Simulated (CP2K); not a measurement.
# GFN1-xTB run of C3H9OP (trimethylphosphine oxide)

Aim: the energy change on altering one bond length of C3H9OP (trimethylphosphine oxide) at GFN1-xTB, from 2 runs. 

The calculation is run with CP2K 2026.2.

4 further runs of the same task are left out: 2 that didn't finish, 2 set aside as unsound or not needed.

### 1 The molecule

C3H9OP: 14 atoms, total charge 0, spin state singlet. As SMILES, `CP(C)(C)=O`. The shape is that of a GFN2-xTB optimisation.

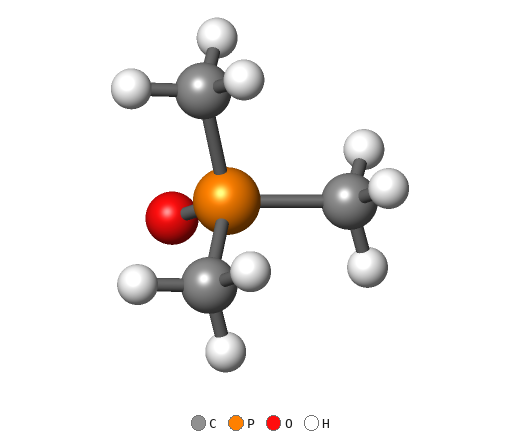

Viewed from a chosen angle; carbon grey, phosphorus orange, oxygen red, hydrogen white.

### 2 Energy and forces at GFN1-xTB

Input file mol.inp:

```
&GLOBAL
 PROJECT_NAME mol
 RUN_TYPE ENERGY_FORCE
 PRINT_LEVEL MEDIUM
&END

&FORCE_EVAL
 METHOD QS
 &DFT
  &QS
   METHOD XTB
   EPS_DEFAULT 1.0E-10
   &XTB
    GFN_TYPE TBLITE
    &TBLITE
     METHOD GFN1
    &END
    CHECK_ATOMIC_CHARGES F
   &END
  &END
  &POISSON
   PERIODIC NONE
   POISSON_SOLVER ANALYTIC
  &END
  &SCF
   SCF_GUESS ATOMIC
   EPS_SCF 1.0E-07
   MAX_SCF 150
   ADDED_MOS 4
   &DIAGONALIZATION
    ALGORITHM STANDARD
   &END
   &MIXING
    METHOD DIRECT_P_MIXING
    ALPHA 0.4
   &END
   &SMEAR ON
    METHOD FERMI_DIRAC
    ELECTRONIC_TEMPERATURE [K] 300
   &END
  &END
  &PRINT
   &MOMENTS
    PERIODIC F
    REFERENCE COM
    MAX_MOMENT 1
   &END
   &MO ON
    ENERGIES T
    OCCUPATION_NUMBERS T
    NDIGITS 6
    &EACH
     QS_SCF 0
    &END
    ADD_LAST NUMERIC
   &END
   &HIRSHFELD OFF
   &END
  &END
 &END
 &SUBSYS
  &CELL
   ABC 12.4 11.6 11.9
   PERIODIC NONE
  &END
  &COORD
   UNIT bohr
   C     -3.0017544     1.0247607     0.3217070
   P      0.3282643     0.8825399    -0.6264820
   C      2.1007140     0.5560519     2.3325645
   C      0.6844399    -2.1630372    -2.2412530
   O      1.1329664     3.0471456    -2.1635663
   H     -3.2812260     2.7542380     1.3981517
   H     -3.5587511    -0.5987030     1.4442232
   H     -4.1433757     1.1253697    -1.3853960
   H      1.8694683     2.2953369     3.4045873
   H      4.0904256     0.3393759     1.8607944
   H      1.4646511    -1.0450941     3.4452731
   H      0.0831102    -3.7363476    -1.0716637
   H      2.6641359    -2.3815462    -2.7527263
   H     -0.4330496    -2.1001093    -3.9661950
  &END
  &TOPOLOGY
   &CENTER_COORDINATES
   &END
  &END
 &END
 &PRINT
  &FORCES ON
  &END
 &END
&END
```

The run is started by

```
$ OMP_NUM_THREADS=1 cp2k.psmp mol.inp > mol.out
```

Log:

```text
CP2K| version string:                                       CP2K version 2026.2
[...]
 GLOBAL| Method name                                                        CP2K
[...]
 GLOBAL| Run type                                                   ENERGY_FORCE
[...]
                             - Atoms:                                         14
[...]
                             - Spherical basis functions:                     43
[...]
 Number of electrons:                                                         32
[...]
  *** SCF run converged in    28 steps ***
[...]
  Fermi energy:                                                -0.19271035710673
[...]
 TB_DIPOLE| Moment [Debye]         -1.03258535      -2.77837205       1.97376774
 TB_DIPOLE| Derivative [a.u.]       0.00000000       0.00000000       0.00000000
[...]
 ENERGY| Total FORCE_EVAL ( QS ) energy [hartree]            -18.615269588223043
 FORCES| Atomic forces [hartree/bohr]
 FORCES|   Atom     x               y               z               |f|
 FORCES|      1  3.92725837E-03  4.45593907E-03 -3.84360910E-03   7.07474962E-03
 FORCES|      2 -6.56262952E-03 -1.75822282E-02  1.23096331E-02   2.24439284E-02
 FORCES|      3  6.38015479E-04  4.70885753E-03 -5.12618018E-03   6.98985881E-03
 FORCES|      4  1.48610792E-03  6.69531476E-03 -2.18451666E-03   7.19776837E-03
 FORCES|      5  4.13341594E-03  1.11415673E-02 -7.87172119E-03   1.42542500E-02
 FORCES|      6 -3.07887488E-03  6.41308425E-05  1.38084217E-03   3.37495309E-03
 FORCES|      7 -1.41613662E-03 -1.07716362E-04  5.19894012E-04   1.51239397E-03
 FORCES|      8 -3.28032529E-03 -3.25947527E-04  7.09256693E-04   3.37191650E-03
 FORCES|      9  1.23924112E-03 -3.34710414E-04  3.12944083E-03   3.38247683E-03
 FORCES|     10  1.75458182E-03 -7.97072133E-04  2.72068254E-03   3.33406581E-03
 FORCES|     11  6.78189495E-04 -2.73004982E-04  1.31447929E-03   1.50410389E-03
 FORCES|     12  6.38643752E-05 -1.48429129E-03 -5.01495512E-04   1.56802329E-03
 FORCES|     13  5.49824484E-04 -3.10813777E-03 -1.12945244E-03   3.35238574E-03
[...]
```

It took 1.4 s on 1 thread of Intel Xeon Platinum 8375C at 2.90GHz (Ice Lake), shared host; peak memory 0.19 GiB.

### 3 The distorted shape

Input file qs.inp:

```
&GLOBAL
 PROJECT_NAME qs
 RUN_TYPE ENERGY_FORCE
 PRINT_LEVEL MEDIUM
&END
&FORCE_EVAL
 METHOD QS
 &DFT
  CHARGE 0
  MULTIPLICITY 1
  &QS
   METHOD XTB
   EPS_DEFAULT 1.0E-10
   &XTB
    GFN_TYPE TBLITE
    &TBLITE
     METHOD GFN1
    &END
    CHECK_ATOMIC_CHARGES F
   &END
  &END
  &POISSON
   PERIODIC NONE
   POISSON_SOLVER ANALYTIC
  &END
  &SCF
   SCF_GUESS ATOMIC
   EPS_SCF 1.0E-07
   MAX_SCF 150
   ADDED_MOS 4
   &DIAGONALIZATION
    ALGORITHM STANDARD
   &END
   &MIXING
    METHOD DIRECT_P_MIXING
    ALPHA 0.4
   &END
   &SMEAR ON
    METHOD FERMI_DIRAC
    ELECTRONIC_TEMPERATURE [K] 300
   &END
  &END
  &PRINT
   &MOMENTS
    PERIODIC F
    REFERENCE COM
    MAX_MOMENT 1
   &END
   &MO ON
    ENERGIES T
    OCCUPATION_NUMBERS T
    NDIGITS 6
    &EACH
     QS_SCF 0
    &END
    ADD_LAST NUMERIC
   &END
   &HIRSHFELD OFF
   &END
  &END
 &END
 &SUBSYS
  &CELL
   ABC [angstrom] 12.5 11.6 12.1
   PERIODIC NONE
  &END
  &COORD
   UNIT bohr
   C     -3.1790163     1.0574133     0.0257740
   P      0.1510023     0.9151925    -0.9224150
   C      2.1007140     0.5560519     2.3325645
   C      0.5071779    -2.1303846    -2.5371860
   O      0.9557044     3.0797982    -2.4594993
   H     -3.4584879     2.7868906     1.1022187
   H     -3.7360131    -0.5660505     1.1482902
   H     -4.3206377     1.1580223    -1.6813290
   H      1.8694683     2.2953369     3.4045873
   H      4.0904256     0.3393759     1.8607944
   H      1.4646511    -1.0450941     3.4452731
   H     -0.0941518    -3.7036950    -1.3675967
   H      2.4868739    -2.3488937    -3.0486593
   H     -0.6103116    -2.0674568    -4.2621280
  &END
  &TOPOLOGY
   &CENTER_COORDINATES
   &END
  &END
 &END
 &PRINT
  &FORCES ON
  &END
 &END
&END
```

The run is started by

```
$ OMP_NUM_THREADS=1 cp2k.psmp -i qs.inp > qs.out 2>&1
```

Log:

```text
CP2K| version string:                                       CP2K version 2026.2
[...]
 GLOBAL| Method name                                                        CP2K
[...]
 GLOBAL| Run type                                                   ENERGY_FORCE
[...]
                             - Atoms:                                         14
[...]
                             - Spherical basis functions:                     43
[...]
 Number of electrons:                                                         32
[...]
  *** SCF run converged in    32 steps ***
[...]
  Fermi energy:                                                -0.21603852992136
[...]
 TB_DIPOLE| Moment [Debye]         -1.25654913      -2.80965607       1.69046487
 TB_DIPOLE| Derivative [a.u.]       0.00000000       0.00000000       0.00000000
[...]
 ENERGY| Total FORCE_EVAL ( QS ) energy [hartree]            -18.607114948063465
 FORCES| Atomic forces [hartree/bohr]
 FORCES|   Atom     x               y               z               |f|
 FORCES|      1  4.60104855E-03  4.81654863E-03 -1.07841035E-03   6.74772238E-03
 FORCES|      2  1.47763994E-02 -1.95853832E-02  4.55224091E-02   5.17128508E-02
 FORCES|      3 -1.81138127E-02  8.04534725E-03 -3.62854030E-02   4.13457168E-02
 FORCES|      4  3.56557626E-03  5.84821615E-03 -4.02287332E-04   6.86125362E-03
 FORCES|      5  4.21047114E-03  9.24049139E-03 -5.38113654E-03   1.14922312E-02
 FORCES|      6 -3.12848235E-03 -6.34197746E-06  1.37865527E-03   3.41879107E-03
 FORCES|      7 -1.22231462E-03 -7.94171420E-05  5.38308846E-04   1.33795984E-03
 FORCES|      8 -2.18226413E-03 -3.92896912E-04  1.57313761E-04   2.22292427E-03
 FORCES|      9 -9.14088595E-04 -4.40757000E-04 -3.53063360E-05   1.01541678E-03
 FORCES|     10 -5.23572485E-04 -8.02006342E-04 -3.61053745E-04   1.02357322E-03
 FORCES|     11 -1.25690583E-03 -2.13290329E-04 -1.52531366E-03   1.98793531E-03
 FORCES|     12  1.16476618E-04 -1.33770327E-03 -3.90026078E-04   1.39826220E-03
 FORCES|     13  4.89425618E-04 -3.16669487E-03 -1.12053342E-03   3.39456757E-03
[...]
```

It took 1.4 s on 1 thread of Intel Xeon Platinum 8375C at 2.90GHz (Ice Lake), shared host; peak memory 0.19 GiB.

### 4 Results

At GFN1-xTB:

| quantity | value |
| --- | --- |
| first shape: total energy | -18.61527 Eh |
| first shape: dipole moment (from atomic charges alone) | 3.56 D |
| first shape: HOMO energy | -12.60 eV |
| first shape: LUMO energy | -4.37 eV |
| first shape: HOMO–LUMO gap | 8.24 eV |
| first shape: largest force on an atom | 1.154 eV/Å |
| distorted shape: total energy | -18.60711 Eh |
| distorted shape: dipole moment (from atomic charges alone) | 3.51 D |
| distorted shape: HOMO energy | -12.45 eV |
| distorted shape: LUMO energy | -5.00 eV |
| distorted shape: HOMO–LUMO gap | 7.45 eV |
| distorted shape: largest force on an atom | 2.659 eV/Å |
| energy change with the P2–C3 bond stretched from 1.833 to 2.017 Å | 0.222 eV |

With the P2–C3 bond stretched from 1.833 to 2.017 Å the energy rises by 0.22 eV (21.4 kJ/mol). The first shape isn't relaxed at this level, so the change isn't measured from a minimum. The largest force (first shape) is 1.15 eV/Å: the shape isn't a stationary point for this species at this level. The dipole (first shape) comes from point charges on the atoms alone, without atomic dipoles, so it is partial. The dipole (distorted shape) comes from point charges on the atoms alone, without atomic dipoles, so it is partial.
